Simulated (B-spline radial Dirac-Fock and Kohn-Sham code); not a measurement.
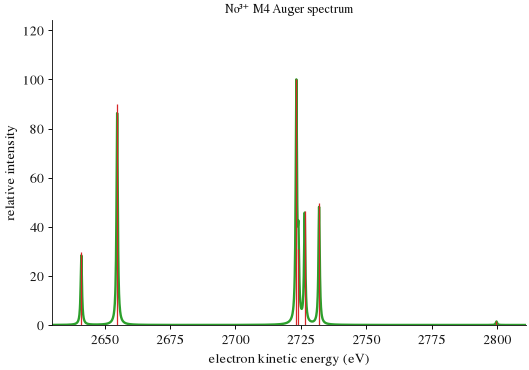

The Auger multiplet of an M4 hole with both final holes in N45, broadened by 0.60 eV full width. Kinetic energies count from the vacuum level; very weak lines are left out. Lines are named by their largest jj component, which in light atoms can differ from the customary names. The figure is for the ion No³⁺ in the configuration [Rn] 5f13. Method: Dirac–Fock ΔSCF energies in intermediate coupling of the two holes, Coulomb rates, valence shells as spectators (computed with a radial B-spline solver).

Q: Which line is strongest?

A: M4-N4N5 J=4 at 2.723 keV, 29 % of the multiplet.

Q: How wide is the M4 level from this decay?

A: 0.565 eV from this multiplet.
